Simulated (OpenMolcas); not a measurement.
**CH$_{6}$O$_{2}$Si: single-point calculation (part 1 of 2)**

System: CH$_{6}$O$_{2}$Si, SMILES C[SiH](O)O.
Method: CASPT2/cc-pVDZ (OpenMolcas 26.06).

A bond length was changed on purpose from its optimised value.

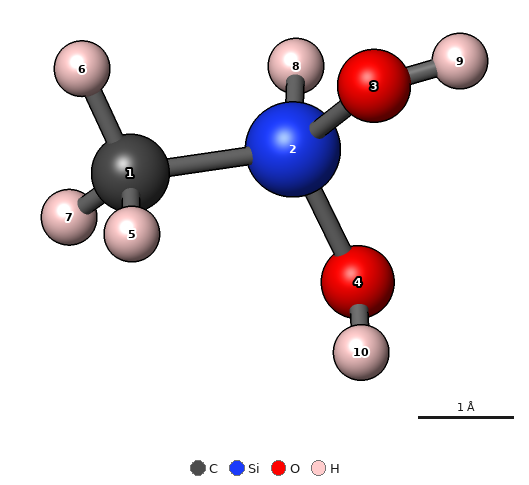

Figure 1. The structure (ball-and-stick view, seen at an oblique angle; atoms are numbered from 1 in the order of the input).

### Input
```
>>> EXPORT MOLCAS_PRINT=2
&GATEWAY
BasLib
$CurrDir
Coord
10
angstrom
C       -1.208918       0.326600      -0.285516
Si       0.601582       0.158800       0.067684
O        0.734482      -1.177200       1.021684
O        1.509082       0.037300      -1.300716
H       -1.597018      -0.571000      -0.774716
H       -1.853400       0.489100       0.780800
H       -1.400318       1.182600      -0.936516
H        1.172682       1.348700       0.745584
H        1.605582      -1.388100       1.360684
H        1.276182      -0.648800      -1.928016
Basis
cc-pVDZ
Group
NoSym
&SEWARD
&RASSCF
FileOrb
$CurrDir/step2.RasOrb
Spin
1
Nactel
4 0 0
Inactive
19
Ras2
4
OrbListing
Nothing
&CASPT2
IPEA
0
Imaginary
0.1
Frozen
8
```

Hardware: 1 thread of Arm Neoverse V1, 112 GiB of memory available, shared host.

Command:
```bash
export MOLCAS_MEM=1860
pymolcas step4.input > step4.log
```

### Output
```
--- Start Module: gateway ---

                                              &GATEWAY

                       available to each process: 1.9 GB of memory, 1 thread

 Basis Set     1 Label: C.CC-PVDZ
 Basis set is read from library:.
 basistype.tbl is not found

 Basis Set     2 Label: SI.CC-PVDZ
 Basis set is read from library:.
 basistype.tbl is not found

 Basis Set     3 Label: O.CC-PVDZ
 Basis set is read from library:.
 basistype.tbl is not found

 Basis Set     4 Label: H.CC-PVDZ
 Basis set is read from library:.
 basistype.tbl is not found

++    Symmetry information:
      ---------------------

                    Character Table for C1

                             E
                    a        1  x, y, xy, Rz, z, xz, Ry, yz, Rx, I
--

++    Basis set information:
      ----------------------

      Basis set label: C.CC-PVDZ.........

      Electronic valence basis set:
      ------------------
      Associated Effective Charge   6.000000 au
      Associated Actual Charge      6.000000 au
      Nuclear Model: Point charge

      Shell  nPrim  nBasis  Cartesian Spherical Contaminant
         s       9       3        X
         p       4       2        X
         d       1       1                 X

      Basis set label: SI.CC-PVDZ.........

      Electronic valence basis set:
      ------------------
      Associated Effective Charge  14.000000 au
      Associated Actual Charge     14.000000 au
      Nuclear Model: Point charge

      Shell  nPrim  nBasis  Cartesian Spherical Contaminant
         s      12       4        X
         p       8       3        X
         d       1       1                 X

      Basis set label: O.CC-PVDZ.........

      Electronic valence basis set:
      ------------------
      Associated Effective Charge   8.000000 au
      Associated Actual Charge      8.000000 au
      Nuclear Model: Point charge

      Shell  nPrim  nBasis  Cartesian Spherical Contaminant
         s       9       3        X
         p       4       2        X
         d       1       1                 X

      Basis set label: H.CC-PVDZ.........

      Electronic valence basis set:
      ------------------
      Associated Effective Charge   1.000000 au
      Associated Actual Charge      1.000000 au
      Nuclear Model: Point charge

      Shell  nPrim  nBasis  Cartesian Spherical Contaminant
         s       4       2        X
         p       1       1        X
--

++    Molecular structure info:
      -------------------------

                    ************************************************
                    **** Cartesian Coordinates / bohr, angstrom ****
                    ************************************************

     Center  Label                x              y              z                     x              y              z
        1      C1              -2.284524       0.617185      -0.539547             -1.208918       0.326600      -0.285516
        2      SI2              1.136825       0.300089       0.127904              0.601582       0.158800       0.067684
        3      O3               1.387970      -2.224586       1.930703              0.734482      -1.177200       1.021684
        4      O4               2.851752       0.070487      -2.457997              1.509082       0.037300      -1.300716
        5      H5              -3.017927      -1.079034      -1.464001             -1.597018      -0.571000      -0.774716
        6      H6              -3.502418       0.924265       1.475498             -1.853400       0.489100       0.780800
        7      H7              -2.646218       2.234790      -1.769759             -1.400318       1.182600      -0.936516
        8      H8               2.216048       2.548674       1.408950              1.172682       1.348700       0.745584
        9      H9               3.034110      -2.623129       2.571320              1.605582      -1.388100       1.360684
       10      H10              2.411634      -1.226054      -3.643422              1.276182      -0.648800      -1.928016

                    ***************************************
                    *    InterNuclear Distances / bohr    *
                    ***************************************

               1 C1            2 SI2           3 O3            4 O4            5 H5            6 H6
    1 C1       0.000000
    2 SI2      3.500239        0.000000
    3 O3       5.259753        3.112416        0.000000
    4 O4       5.510050        3.111362        5.164368        0.000000
    5 H5       2.066313        4.658122        5.678752        6.063213        0.000000
    6 H6       2.374442        4.871159        5.834241        7.521755        3.590069        0.000000
    7 H7       2.064193        4.653559        7.060745        5.948575        3.348594        3.603089
    8 H8       5.270905        2.803914        4.872571        4.636680        6.986315        5.945081
    9 H9       6.961680        4.256192        1.810802        5.708139        7.436074        7.517382
   10 H10      5.923299        4.263467        5.754635        1.811065        5.852489        8.111920

               7 H7            8 H8            9 H9           10 H10
    7 H7       0.000000
    8 H8       5.817588        0.000000
    9 H9       8.643522        5.363569        0.000000
   10 H10      6.408582        6.309777        6.400181        0.000000

                    *******************************************
                    *    InterNuclear Distances / angstrom    *
                    *******************************************

               1 C1            2 SI2           3 O3            4 O4            5 H5            6 H6
    1 C1       0.000000
    2 SI2      1.852247        0.000000
    3 O3       2.783341        1.647020        0.000000
    4 O4       2.915793        1.646462        2.732866        0.000000
    5 H5       1.093446        2.464972        3.005066        3.208514        0.000000
    6 H6       1.256500        2.577706        3.087347        3.980341        1.899783        0.000000
    7 H7       1.092324        2.462557        3.736385        3.147850        1.772000        1.906672
    8 H8       2.789243        1.483767        2.578453        2.453626        3.696999        3.146001
    9 H9       3.683963        2.252280        0.958235        3.020617        3.935001        3.978027
   10 H10      3.134475        2.256130        3.045222        0.958374        3.097004        4.292643

               7 H7            8 H8            9 H9           10 H10
    7 H7       0.000000
    8 H8       3.078535        0.000000
    9 H9       4.573955        2.838278        0.000000
   10 H10      3.391276        3.338990        3.386830        0.000000

                    **************************************
                    *    Valence Bond Angles / degree    *
                    **************************************
                          Atom centers                 Phi
                      5 H5       1 C1       6 H6       107.69
                      5 H5       1 C1       7 H7       108.33
                      6 H6       1 C1       7 H7       108.33
--

            Nuclear Potential Energy            183.32228215 au

--- Stop Module: gateway /rc=_RC_ALL_IS_WELL_ ---

--- Start Module: seward ---

                                              &SEWARD

                       available to each process: 1.9 GB of memory, 1 thread

               SEWARD will generate:
                  Multipole Moment integrals up to order  2
                  Kinetic Energy integrals
                  Nuclear Attraction integrals (point charge)
                  One-Electron Hamiltonian integrals
                  Velocity integrals
                  Orbital angular momentum around (  0.9061  -0.2290  -0.1636 )
                  Velocity quadrupole around (  0.9061  -0.2290  -0.1636 )
                  Two-Electron Repulsion integrals

                   Integrals are discarded if absolute value <: 1.00E-14
                   Integral cutoff threshold is set to       <: 1.00E-16

            Nuclear Potential Energy            183.32228215 au

      Basis set specifications :
      Symmetry species         a
      Basis functions           90

--- Stop Module: seward /rc=_RC_ALL_IS_WELL_ ---
--- Module seward spent 2 seconds ---

--- Start Module: rasscf ---

                                              &RASSCF

                       available to each process: 1.9 GB of memory, 1 thread

      Header of the ONEINT file:
      --------------------------

      OrdInt status: non-squared

      Cartesian coordinates in angstrom:
      -----------------------------------------------------
      No.  Label        X            Y            Z
      -----------------------------------------------------
       1   C1        -1.20891800   0.32660000  -0.28551600
       2   SI2        0.60158200   0.15880000   0.06768400
       3   O3         0.73448200  -1.17720000   1.02168400
       4   O4         1.50908200   0.03730000  -1.30071600
       5   H5        -1.59701800  -0.57100000  -0.77471600
       6   H6        -1.85340000   0.48910000   0.78080000
       7   H7        -1.40031800   1.18260000  -0.93651600
       8   H8         1.17268200   1.34870000   0.74558400
       9   H9         1.60558200  -1.38810000   1.36068400
      10   H10        1.27618200  -0.64880000  -1.92801600
      -----------------------------------------------------
      Nuclear repulsion energy =  183.32228215

++    Wave function specifications:
      -----------------------------

      Number of closed shell electrons          38
      Number of electrons in active shells       4
      Max number of holes in RAS1 space          0
      Max nr of electrons in RAS3 space          0
      Number of inactive orbitals               19
      Number of active orbitals                  4
      Number of secondary orbitals              67
      Spin quantum number                      0.0
      State symmetry                             1
--

++    Orbital specifications:
      -----------------------

      Symmetry species                           1
                                                 a
      Frozen orbitals                            0
      Inactive orbitals                         19
      Active orbitals                            4
      RAS1 orbitals                              0
      RAS2 orbitals                              4
      RAS3 orbitals                              0
      Secondary orbitals                        67
      Deleted orbitals                           0
      Number of basis functions                 90
--

++    CI expansion specifications:
      ----------------------------

      Number of CSFs                            20
      Number of spin combinations               21
      Number of determinants                    36
      Number of root(s) required                 1
      Root chosen for geometry opt.              1
      CI root used                               1

      highest root included in the CI            1
      max. size of the explicit Hamiltonian     20
--

++    Optimization specifications:
      ----------------------------
```

Run time: the OpenMolcas run behind this (10 atoms in its input) needed 8.4 s (wall time) on one thread of Arm Neoverse V1. The machine was shared with other jobs, which can slow a run.
